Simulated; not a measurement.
# Ga2B3As5: from a guess to a relaxed structure, part 3 of 3

Aim: relax a trial structure of Ga2B3As5 and see where it ends.

DFT PBE, scalar-relativistic, plane waves, PAW.

## 4. Full relaxation

The end of the coarse run is made exact in the group found at a tolerance of 0.06 Å and reduced to its primitive cell.

Input file input.yaml:

```yaml
crystal:
  lattice:
    - [-1.8134200086, 1.8134200086, 13.2581856531]
    - [1.8134200086, -1.8134200086, 13.2581856531]
    - [1.8134200086, 1.8134200086, -13.2581856531]
  atoms:
    - { symbol: Ga, position: [0.603091834, 0.603091834, 0.0] }
    - { symbol: Ga, position: [0.396908166, 0.396908166, 0.0] }
    - { symbol: B, position: [0.0, 0.0, 0.0] }
    - { symbol: B, position: [0.7939527428, 0.7939527428, 0.0] }
    - { symbol: B, position: [0.2060472572, 0.2060472572, 0.0] }
    - { symbol: As, position: [0.0435841406, 0.5435841406, 0.5] }
    - { symbol: As, position: [0.4564158594, 0.9564158594, 0.5] }
    - { symbol: As, position: [0.8374091846, 0.3374091846, 0.5] }
    - { symbol: As, position: [0.25, 0.75, 0.5] }
    - { symbol: As, position: [0.6625908154, 0.1625908154, 0.5] }
basis:
  ecutwfc: 420
kpoints:
  mp_grid: { grid: [14, 14, 14] }
hamiltonian:
  xc: pbe
scf:
  occupations: { method: gaussian, width: 0.02 }
output:
  forces: true
  stress: true
  eigenvalues: true
  write_density: true
  write_potential: true
  elf: true
  volumetric_format: npy
relax:
  adjacent_minimum: "off"
  f_tol: 0.01
  max_steps: 80
  cell: { stress_tol: 0.05 }
```

The run is started by

```sh
> dft run input.yaml --threads 4 --pin off --max-ram 8192MiB --backend cpu --events-out ev --progress --plain --runs-dir out
```

Output:

```text
Warning: RAYON_NUM_THREADS=4 ignored (pool sized by the plan → 4); use --threads N
basis.fft_grid_basis auto: the FFT boxes are laid along the combinations [[1, -1, 0], [0, 1, 0], [1, 0, 1]] of the cell's own vectors, 5.129, 13.504 and 3.627 Å long. The dense box has 36×96×25 points. Along the cell's own vectors, as sized, it would have 96×96×96, 10.24 times as many. Of the 8 symmetry operations that the crystal satisfies within crystal.symmetry.tolerance (time reversal apart; of a slab, those that keep its plane) the dense box along the cell's own vectors carries 8, and the one as laid loses 7 of those. basis.fft_grid_basis: typed keeps the cell's own vectors: state it where this run's energies or levels are differenced outside the engine with another run's, or held beside a run that keeps those vectors. Those combinations have planes normal to reciprocal vector 3, as the cell's own vectors have. Each planar average written beside output.write_density, output.write_potential has a row for each plane of the box: 25. The volumetric files lie along those combinations, not along the cell's own vectors: a cube or XSF file states them, and fields.json those of NumPy files.
[... 10 set-up lines as earlier in the session ...]
Crystal: 10 atoms, lattice volume = 174.398 Å³
Basis set: ecut = 420 eV, 3377 PW (Γ), FFT grids on a1−a2, a2, a1+a3, exchange–correlation on 72×192×50 points (8 copies of the dense FFT grid, shifted against one another)
Bands: 66, of which v1, the nominal top of the filled ones, is band 55 counted from 1 (54 counted from 0)
[... 2 set-up lines as earlier in the session ...]
k-points: 244 of 2744 (time reversal used)
[... 10 set-up lines as earlier in the session ...]
SCF iter   1: F=—  HF=-32314.261050 eV  |F-HF|=—  |Δ(HF+E_count)|=         —  Δρ=2.39e-3  dr2=3.76e-2  ethr=1.77e-3  ⟨swp⟩=6.1  Hψ=57875  notcnv=0  defer=4
preconditioner: auto → Resta (q_TF=auto, 2.527 Å⁻¹)  ε∞=4.1  [insulator: Δε(μ)=0.487 eV  Ē_g=12.456 eV  σ=0.020 eV  W_gap=1.00  n_scr=54 (ndim 8)  ℏωp=21.8 eV  f_vac=0.019  D(μ)=0.00/eV (n_scr^D=0)  ε∞_Penn≈4.1]
SCF iter   2: F=—  HF=-32314.251544 eV  |F-HF|=—  |Δ(HF+E_count)|=   9.51e-3  Δρ=1.12e-3  dr2=2.78e-3  ethr=3.42e-5  ⟨swp⟩=3.1  Hψ=27512  notcnv=0  defer=1294
SCF iter   3: F=—  HF=-32314.250989 eV  |F-HF|=—  |Δ(HF+E_count)|=   5.56e-4  Δρ=4.78e-4  dr2=5.46e-4  ethr=2.52e-6  ⟨swp⟩=2.0  Hψ=22129  notcnv=0  defer=1294
SCF iter   4: F=—  HF=-32314.250914 eV  |F-HF|=—  |Δ(HF+E_count)|=   7.53e-5  Δρ=2.04e-4  dr2=6.79e-5  ethr=4.96e-7  ⟨swp⟩=2.0  Hψ=22130  notcnv=0  defer=1294
SCF iter   5: F=—  HF=-32314.250913 eV  |F-HF|=—  |Δ(HF+E_count)|=   9.65e-7  Δρ=4.49e-5  dr2=7.06e-6  ethr=6.18e-8  ⟨swp⟩=3.0  Hψ=28022  notcnv=0  defer=1294
SCF iter   6: F=—  HF=-32314.250914 eV  |F-HF|=—  |Δ(HF+E_count)|=   1.23e-6  Δρ=2.59e-5  dr2=1.22e-6  ethr=6.42e-9  ⟨swp⟩=2.0  Hψ=27010  notcnv=0  defer=1294
SCF iter   7: F=-32314.250915 eV  HF=-32314.250915 eV  |F-HF|=1.15e-9  |Δ(HF+E_count)|=   8.04e-7  Δρ=7.35e-6  dr2=8.99e-8  ethr=9.09e-11  ⟨swp⟩=11.1  Hψ=117853  notcnv=0
SCF 1 converged in 7 iterations: F = -32314.250915 eV  dr2 = 8.99e-8
relax step   1: F+E_penalty+E_count = -32314.25091468 eV  Δ(F+E_penalty+E_count) = +0.000e0 eV  max|allowed force component| = 9.992e-3 eV/Å  Δτ_max = 0.0000 Å  P = -0.006 GPa  Ω = 174.398 Å³  (7 SCF iters, dr2 threshold 1.00e-7 eV, accepted)
Crystal: 10 atoms, lattice volume = 174.361 Å³
Basis set: ecut = 420 eV, 3353 PW (Γ), FFT grids on a1−a2, a2, a1+a3, exchange–correlation on 72×192×50 points (8 copies of the dense FFT grid, shifted against one another)
[... 2 set-up lines as earlier in the session ...]
iter 1 solved again at ethr=7.57e-8 eV; its pass at ethr=3.10e-3 eV (dr2=8.33e-5 eV) is discarded
SCF iter   1: F=—  HF=-32314.250795 eV  |F-HF|=—  |Δ(HF+E_count)|=         —  Δρ=2.46e-4  dr2=7.18e-5  ethr=7.57e-8  ⟨swp⟩=3.5  Hψ=67559  notcnv=0  defer=1
preconditioner: auto → Resta (q_TF=auto, 2.527 Å⁻¹)  ε∞=4.1  [insulator: Δε(μ)=0.441 eV  Ē_g=12.409 eV  σ=0.020 eV  W_gap=1.00  n_scr=54 (ndim 8)  ℏωp=21.8 eV  f_vac=0.019  D(μ)=0.00/eV (n_scr^D=0)  ε∞_Penn≈4.1]
SCF iter   2: F=—  HF=-32314.250799 eV  |F-HF|=—  |Δ(HF+E_count)|=   3.20e-6  Δρ=1.45e-4  dr2=2.14e-5  ethr=6.52e-8  ⟨swp⟩=1.5  Hψ=16303  notcnv=0
SCF iter   3: F=—  HF=-32314.250805 eV  |F-HF|=—  |Δ(HF+E_count)|=   6.40e-6  Δρ=2.22e-5  dr2=1.15e-6  ethr=1.95e-8  ⟨swp⟩=2.0  Hψ=20262  notcnv=0
SCF iter   4: F=-32314.250805 eV  HF=-32314.250805 eV  |F-HF|=3.49e-8  |Δ(HF+E_count)|=   1.10e-7  Δρ=5.82e-6  dr2=9.53e-8  ethr=1.09e-10  ⟨swp⟩=8.0  Hψ=120763  notcnv=0
SCF 2 converged in 4 iterations: F = -32314.250805 eV  dr2 = 9.53e-8
relax step   2: F+E_penalty+E_count = -32314.25080499 eV  Δ(F+E_penalty+E_count) = +1.097e-4 eV  max|allowed force component| = 3.185e-2 eV/Å  Δτ_max = 0.0016 Å  P = +0.001 GPa  Ω = 174.361 Å³  energy of the carried Pulay correction = +2.286e-5 eV  (4 SCF iters, dr2 threshold 1.19e-7 eV, rejected (line search))
Crystal: 10 atoms, lattice volume = 174.373 Å³
iter 1 solved again at ethr=2.27e-8 eV; its pass at ethr=3.10e-3 eV (dr2=2.49e-5 eV) is discarded
SCF iter   1: F=—  HF=-32314.251282 eV  |F-HF|=—  |Δ(HF+E_count)|=         —  Δρ=1.42e-4  dr2=2.08e-5  ethr=2.27e-8  ⟨swp⟩=3.2  Hψ=66699  notcnv=0  defer=1
preconditioner: auto → Resta (q_TF=auto, 2.527 Å⁻¹)  ε∞=4.1  [insulator: Δε(μ)=0.429 eV  Ē_g=12.408 eV  σ=0.020 eV  W_gap=1.00  n_scr=54 (ndim 8)  ℏωp=21.8 eV  f_vac=0.019  D(μ)=0.00/eV (n_scr^D=0)  ε∞_Penn≈4.1]
SCF iter   2: F=—  HF=-32314.251282 eV  |F-HF|=—  |Δ(HF+E_count)|=   4.30e-7  Δρ=8.33e-5  dr2=6.86e-6  ethr=1.89e-8  ⟨swp⟩=1.0  Hψ=16104  notcnv=0
SCF iter   3: F=—  HF=-32314.251267 eV  |F-HF|=—  |Δ(HF+E_count)|=   1.50e-5  Δρ=8.29e-6  dr2=1.67e-7  ethr=6.24e-9  ⟨swp⟩=2.0  Hψ=20570  notcnv=0
SCF iter   4: F=—  HF=-32314.251267 eV  |F-HF|=—  |Δ(HF+E_count)|=   2.04e-8  Δρ=3.42e-6  dr2=1.91e-8  ethr=1.52e-10  ⟨swp⟩=2.0  Hψ=28564  notcnv=0
SCF iter   5: F=—  HF=-32314.251267 eV  |F-HF|=—  |Δ(HF+E_count)|=   8.97e-9  Δρ=1.41e-6  dr2=3.85e-9  ethr=1.74e-11  ⟨swp⟩=2.0  Hψ=28208  notcnv=0
SCF iter   6: F=—  HF=-32314.251267 eV  |F-HF|=—  |Δ(HF+E_count)|=   2.53e-9  Δρ=5.67e-7  dr2=5.07e-10  ethr=3.50e-12  ⟨swp⟩=2.0  Hψ=23424  notcnv=0
SCF iter   7: F=-32314.251267 eV  HF=-32314.251267 eV  |F-HF|=7.64e-11  |Δ(HF+E_count)|=  1.20e-10  Δρ=2.08e-7  dr2=8.68e-11  ethr=1.00e-12  ⟨swp⟩=6.4  Hψ=80008  notcnv=0
SCF 3 converged in 7 iterations: F = -32314.251267 eV  dr2 = 8.68e-11
relax step   3: F+E_penalty+E_count = -32314.25126677 eV  Δ(F+E_penalty+E_count) = -3.521e-4 eV  max|allowed force component| = 4.299e-3 eV/Å  Δτ_max = 0.0005 Å  P = -0.001 GPa  Ω = 174.373 Å³  energy of the carried Pulay correction = +1.373e-5 eV  (7 SCF iters, accepted)
[... 1 set-up line as earlier in the session ...]
iter 1 solved again at ethr=1.24e-7 eV; its pass at ethr=3.10e-3 eV (dr2=1.37e-4 eV) is discarded
SCF iter   1: F=—  HF=-32314.251170 eV  |F-HF|=—  |Δ(HF+E_count)|=         —  Δρ=6.00e-5  dr2=1.30e-7  ethr=1.24e-7  ⟨swp⟩=3.1  Hψ=94816  notcnv=0
preconditioner: auto → Resta (q_TF=auto, 2.527 Å⁻¹)  ε∞=4.1  [insulator: Δε(μ)=0.428 eV  Ē_g=12.408 eV  σ=0.020 eV  W_gap=1.00  n_scr=54 (ndim 8)  ℏωp=21.8 eV  f_vac=0.019  D(μ)=0.00/eV (n_scr^D=0)  ε∞_Penn≈4.1]
SCF iter   2: F=—  HF=-32314.251230 eV  |F-HF|=—  |Δ(HF+E_count)|=   6.00e-5  Δρ=3.03e-5  dr2=3.32e-8  ethr=1.18e-10  ⟨swp⟩=2.4  Hψ=26179  notcnv=0
SCF iter   3: F=—  HF=-32314.251257 eV  |F-HF|=—  |Δ(HF+E_count)|=   2.69e-5  Δρ=3.73e-7  dr2=1.70e-10  ethr=3.02e-11  ⟨swp⟩=2.0  Hψ=19642  notcnv=0
SCF iter   4: F=-32314.251257 eV  HF=-32314.251257 eV  |F-HF|=1.82e-11  |Δ(HF+E_count)|=   2.01e-9  Δρ=9.36e-8  dr2=1.17e-11  ethr=1.00e-12  ⟨swp⟩=6.4  Hψ=83112  notcnv=0
SCF 4 converged in 4 iterations: F = -32314.251257 eV  dr2 = 1.17e-11
relax step   4: F+E_penalty+E_count = -32314.25125703 eV  Δ(F+E_penalty+E_count) = +9.746e-6 eV  max|allowed force component| = 4.299e-3 eV/Å  Δτ_max = 0.0000 Å  P = -0.001 GPa  Ω = 174.373 Å³  stress off target by 3.80e-3 GPa  SCF on the basis re-selected at this cell (its energy is not comparable with the rows above)  (4 SCF iters)
basis re-selected at this cell: Δ(F+E_penalty+E_count) = +9.746e-6 eV, ΔP = -0.000 GPa vs the last step (what re-selecting the basis moved, of the pressure what is left beyond the Pulay correction that the steps carried, after the strain that the cell walked since its last selection, with what the two solves' SCF thresholds leave and, on support functions, any second-order correction that the steps lacked; it is no measure of the basis error at this ecutwfc). This SCF's stress stands 3.80e-3 GPa from its target on what of the cell is left free (relax.cell.stress_tol is 5.00e-2 GPa) and its largest allowed force component is 4.30e-3 eV/Å (relax.f_tol is 1.00e-2 eV/Å): within both
SCF converged after 4 iterations
Free energy (F): -32314.251257 eV
Harris-Foulkes:  -32314.251257 eV  (|F-HF|=1.82e-11)
Internal energy: -32314.251257 eV  (E = F + TS)
E sigma→0 (E₀):  -32314.251257 eV
Fermi energy:    10.138682 eV
--- Per-component energies (eV) ---
  E_band       = -1266.581253
  E_kinetic    = 885.060085
  E_local      = -12994.372798  (includes V_loc(G=0)·N_el)
  E_nonlocal   = -2466.379343
  E_hartree    = 6803.882384
  E_xc         = -628.273619
  E_vxc        = -624.074601  (∫ρ·V_xc dr)
  E_paw        = -13392.026338  (= ΣΔE_a)
  E_vpaw       = 325.420625  (= ΣTr[D̂ρ^β])
  E_aug_tail   = -0.000211  (compensation charges beyond the density's cutoff)
  E_ewald      = -10522.141418
  E_smearing   = -0.000000  (= −TS)
  E_closure    = 0.000000  (closes the sum)
  Σ components = -32314.251257   (vs F -32314.251257, Δ=0.00e0)
--- Forces (eV/Å), atoms counted from 1 ---
  atom   1  Ga     0.00000000     0.00000000     0.00019600
  atom   2  Ga     0.00000000     0.00000000    -0.00019600
  atom   3  B      0.00000000     0.00000000     0.00000000
  atom   4  B      0.00000000     0.00000000     0.00340921
  atom   5  B      0.00000000    -0.00000000    -0.00340921
  atom   6  As    -0.00000000     0.00000000    -0.00331366
  atom   7  As     0.00000000     0.00000000     0.00331366
  atom   8  As    -0.00000000     0.00000000    -0.00429908
  atom   9  As    -0.00000000     0.00000000    -0.00000000
  atom  10  As     0.00000000     0.00000000     0.00429908
  max |Σ_I F_I| component: 1.13e-16 eV/Å
--- Stress (GPa, compression-positive) ---
       -0.002907       0.000000      -0.000000
        0.000000      -0.002907       0.000000
       -0.000000       0.000000       0.003800
  P = ⅓ Tr σ = -0.0007 GPa (-0.007 kbar)
--- Band table (eV; the first three rows and the last of 244) ---
  k-point 0: bands = ["-26.3365", "-26.3365", "-26.3337", "-26.3295", "-26.3137", "-26.0046", "-26.0046", "-26.0035", "-26.0035", "-26.0015", "-26.0014", "-26.0002", "-25.9988", "-25.9913", "-25.9913", "-25.9894", "-25.9894", "-25.9802", "-25.9801", "-25.9789", "-25.9777", "-25.9728", "-25.9728", "-25.9717", "-25.9688", "-5.4356", "-5.4155", "-5.2804", "-5.2804", "-5.2798", "-5.2798", "-5.2548", "-5.2384", "-5.2365", "-5.2365", "-4.6344", "-4.0688", "-3.5300", "-1.9366", "-1.7995", "2.4977", "2.5862", "5.7380", "5.7380", "6.1294", "6.1297", "6.2454", "6.2454", "7.2621", "7.2621", "8.8879", "8.8879", "9.2985", "9.9245", "9.9245", "10.3527", "10.5387", "10.8351", "11.0308", "11.5589", "11.7920", "12.6439", "12.8307", "12.8307", "13.3459", "13.6940"]
  k-point 1: bands = ["-26.3366", "-26.3366", "-26.3335", "-26.3291", "-26.3138", "-26.0046", "-26.0046", "-26.0038", "-26.0033", "-26.0012", "-26.0012", "-26.0000", "-25.9986", "-25.9913", "-25.9913", "-25.9897", "-25.9894", "-25.9799", "-25.9799", "-25.9786", "-25.9775", "-25.9729", "-25.9729", "-25.9717", "-25.9690", "-5.4309", "-5.4117", "-5.2906", "-5.2873", "-5.2834", "-5.2822", "-5.2495", "-5.2385", "-5.2385", "-5.2368", "-4.5383", "-3.9759", "-3.4400", "-1.8804", "-1.7545", "2.4852", "2.5718", "5.3339", "5.3589", "5.8172", "5.9083", "6.1314", "6.1608", "7.2602", "7.2616", "8.6271", "8.7679", "9.0280", "9.1339", "9.5702", "10.8047", "11.0296", "11.2539", "11.5090", "11.9079", "12.3680", "12.6077", "13.1197", "13.1667", "13.7381", "13.8626"]
  k-point 2: bands = ["-26.3367", "-26.3367", "-26.3331", "-26.3279", "-26.3142", "-26.0048", "-26.0048", "-26.0044", "-26.0028", "-26.0005", "-26.0005", "-25.9992", "-25.9980", "-25.9915", "-25.9915", "-25.9905", "-25.9892", "-25.9791", "-25.9791", "-25.9778", "-25.9767", "-25.9732", "-25.9732", "-25.9718", "-25.9694", "-5.4188", "-5.4020", "-5.3113", "-5.3052", "-5.2887", "-5.2870", "-5.2445", "-5.2443", "-5.2406", "-5.2324", "-4.2557", "-3.7036", "-3.1778", "-1.7257", "-1.6354", "2.4381", "2.5027", "4.5905", "4.6747", "5.3753", "5.4914", "5.6727", "5.7595", "6.9004", "6.9654", "7.8332", "8.3195", "8.3922", "8.7071", "8.9973", "11.7492", "12.0523", "12.0716", "12.2417", "12.5492", "12.5507", "13.1212", "13.4249", "13.4671", "14.0396", "14.3402"]
  k-point 243: bands = ["-26.3365", "-26.3365", "-26.3337", "-26.3295", "-26.3137", "-26.0046", "-26.0046", "-26.0035", "-26.0035", "-26.0015", "-26.0014", "-26.0002", "-25.9988", "-25.9913", "-25.9913", "-25.9894", "-25.9894", "-25.9802", "-25.9801", "-25.9789", "-25.9777", "-25.9728", "-25.9728", "-25.9717", "-25.9688", "-5.4303", "-5.4228", "-5.2804", "-5.2804", "-5.2798", "-5.2798", "-5.2482", "-5.2428", "-5.2365", "-5.2365", "-4.5817", "-4.2495", "-3.1555", "-2.6216", "-1.2623", "1.6888", "4.1490", "4.3023", "5.7220", "5.7220", "6.2998", "6.2998", "7.1670", "7.1670", "7.9933", "8.0893", "9.2524", "9.2524", "9.5252", "9.5252", "10.3703", "10.5989", "10.7411", "11.1198", "11.7304", "12.4198", "12.7480", "12.9764", "13.4801", "13.4801", "13.5717"]
--- Relaxed structure (3 steps of the walk, 2 accepted, 1 SCFs on fresh bases) ---
  F+E_penalty+E_count = -32314.25125703 eV   max|allowed force component| = 4.299e-3 eV/Å   (the final SCF, on the basis selected at the relaxed cell)
  cell:  # Å, volume = 174.3729 Å³
    - [-1.811736274985907, 1.811736274985907, 13.280944302717483]
    - [1.811736274985907, -1.811736274985907, 13.280944302717483]
    - [1.811736274985907, 1.811736274985907, -13.280944302717483]
  atoms:
    - { symbol: Ga, position: [0.6031092367808535, 0.6031092367808535, -5.550290593264905e-19] }
    - { symbol: Ga, position: [0.39689076321914646, 0.39689076321914646, -3.59395000736708e-19] }
    - { symbol: B, position: [-7.155405164378586e-22, -7.1554051643781125e-22, 5.343469047528525e-35] }
    - { symbol: B, position: [0.7939697834663731, 0.7939697834663731, -7.294830531878971e-19] }
    - { symbol: B, position: [0.20603021653362674, 0.20603021653362674, -1.849410068753019e-19] }
    - { symbol: As, position: [0.043599700909066515, 0.5435997009090665, 0.49999999999999994] }
    - { symbol: As, position: [0.45640029909093355, 0.9564002990909335, 0.5] }
    - { symbol: As, position: [0.8374036029744585, 0.33740360297445854, 0.5] }
    - { symbol: As, position: [0.24999999999999997, 0.75, 0.49999999999999994] }
    - { symbol: As, position: [0.6625963970255415, 0.1625963970255415, 0.5] }
```

It took 10 min on 4 threads of AMD EPYC (Zen 3), shared host; peak memory 2.1 GiB.

Step by step:

| step | energy from step 1 (eV/cell) | largest force component (eV/Å) | pressure (GPa) | volume (Å³) |
| --- | --- | --- | --- | --- |
| 1 | 0.0000 | 0.0100 | -0.01 | 174.40 |
| 2 | 0.0001 | 0.0318 | 0.00 | 174.36 |
| 3 | -0.0004 | 0.0043 | 0.00 | 174.37 |
| 4 | -0.0003 | 0.0043 | 0.00 | 174.37 |

Step 1 is the start. Step 4 repeats the geometry before it on a plane-wave basis chosen anew for that cell, so its energy need not be comparable with the rows above. Step 2 was tried and not accepted.

Lengths and angles in the start's conventional setting:

|  | before | after | change |
| --- | --- | --- | --- |
| a (Å) | 3.627 | 3.623 | -0.1 % |
| b (Å) | 3.627 | 3.623 | -0.1 % |
| c (Å) | 26.516 | 26.562 | +0.2 % |
| volume (Å³/atom) | 17.44 | 17.44 | 0.0 % |
| shortest distance (Å) | 2.149 | 2.148 | 0.0 % |
| space group (0.01 Å) | I-4m2 | I-4m2 | same |

Forces and stress were held to the start's 8 operations: a distortion of lower symmetry was not tested.

The maps below are laid out on this run's own conventional cell (a, b, c = 3.623, 3.623, 26.562 Å).

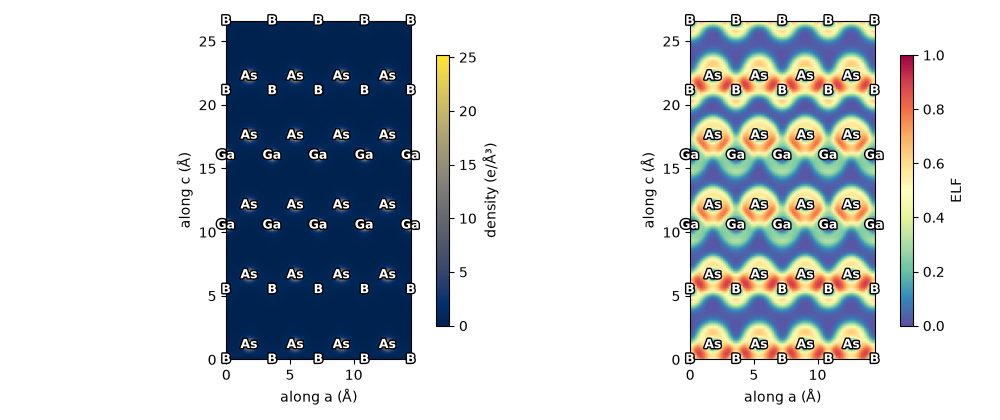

Density (left) and ELF (right) in a lattice plane of the grid's cell (edges 3.62 and 26.56 Å, at 0.000 of the third edge), which holds Ga and B and As. Only atoms in the plane are labelled; the density scale stops at 25.20 e/Å³. Both are smooth fields of the valence electrons: close to the nuclei they are not physical.

Maxima of ELF outside the ion cores: 0.90 on the B–As line, 0.9 Å from B; 0.79 on the As–Ga line, 1.0 Å from As.

## 5. Changing settings: ecutrho_ratio 12

Input file input.yaml:

```yaml
crystal:
  lattice:
    - [-1.811736275, 1.811736275, 13.2809443027]
    - [1.811736275, -1.811736275, 13.2809443027]
    - [1.811736275, 1.811736275, -13.2809443027]
  atoms:
    - { symbol: Ga, position: [0.6031092368, 0.6031092368, 0.0] }
    - { symbol: Ga, position: [0.3968907632, 0.3968907632, 0.0] }
    - { symbol: B, position: [0.0, 0.0, 0.0] }
    - { symbol: B, position: [0.7939697835, 0.7939697835, 0.0] }
    - { symbol: B, position: [0.2060302165, 0.2060302165, 0.0] }
    - { symbol: As, position: [0.0435997009, 0.5435997009, 0.5] }
    - { symbol: As, position: [0.4564002991, 0.9564002991, 0.5] }
    - { symbol: As, position: [0.837403603, 0.337403603, 0.5] }
    - { symbol: As, position: [0.25, 0.75, 0.5] }
    - { symbol: As, position: [0.662596397, 0.162596397, 0.5] }
basis:
  ecutwfc: 420
  ecutrho_ratio: 12
kpoints:
  mp_grid: { grid: [14, 14, 14] }
hamiltonian:
  xc: pbe
scf:
  occupations: { method: gaussian, width: 0.02 }
output:
  forces: true
  eigenvalues: true
  stress: true
```

The run is started by

```sh
> dft run input.yaml --threads 4 --pin off --max-ram 8192MiB --backend cpu --events-out ev --progress --plain --runs-dir out
```

Output (excerpt; [...] marks lines left out):

```text
Warning: RAYON_NUM_THREADS=4 ignored (pool sized by the plan → 4); use --threads N
[...]
[... 5 set-up lines as earlier in the session ...]
[...]
Crystal: 10 atoms, lattice volume = 174.373 Å³
[...]
  atom   5  B      0.00000000    -0.00000000    -0.00340361
  atom   6  As    -0.00000000     0.00000000    -0.00329221
  atom   7  As    -0.00000000     0.00000000     0.00329221
  atom   8  As    -0.00000000     0.00000000    -0.00428884
[...]
--- Stress (GPa, compression-positive) ---
       -0.002781      -0.000000       0.000000
       -0.000000      -0.002781      -0.000000
        0.000000      -0.000000       0.003882
  P = ⅓ Tr σ = -0.0006 GPa (-0.006 kbar)
--- Band table (eV; the first three rows and the last of 244) ---
[...]
```

Wall time 2.4 min (4 threads of AMD EPYC (Zen 3), shared host); peak memory 2.2 GiB.

```
    run     ending  energy change  pressure (GPa)  gap (eV)  force (eV/Å)  cycles     time
 step 4  converged              0             0.0      0.43          0.00       -   10 min
variant  converged   0.0 meV/atom             0.0      0.43          0.00       7  2.4 min
```

Changing the numerical grids leaves the energy as it was (0.0 meV/atom).

## 6. Outcome

The summary covers parts 1 to 3. Changes of volume or cell count from the first structure of part 1.

```
                              quantity                                                                       value
symmetry at the end (tolerance 0.02 Å)                                                 space group I-4m2 (No. 119)
                     conventional cell  a = 3.623 Å, b = 3.623 Å, c = 26.562 Å, α = 90.00°, β = 90.00°, γ = 90.00°
                                volume                                                               17.44 Å³/atom
              energy over the elements                                                               +0.02 eV/atom
                       gap on the mesh                                                                     0.43 eV
```

In words: The space group I-4m2 (No. 119) is kept, and the volume per atom shrinks by 2.9 % from the first guess. The formation energy of this structure is too near zero to say whether it is bound against the elements. No finished test with a distortion of lower symmetry is shown, so the end may be a saddle point.
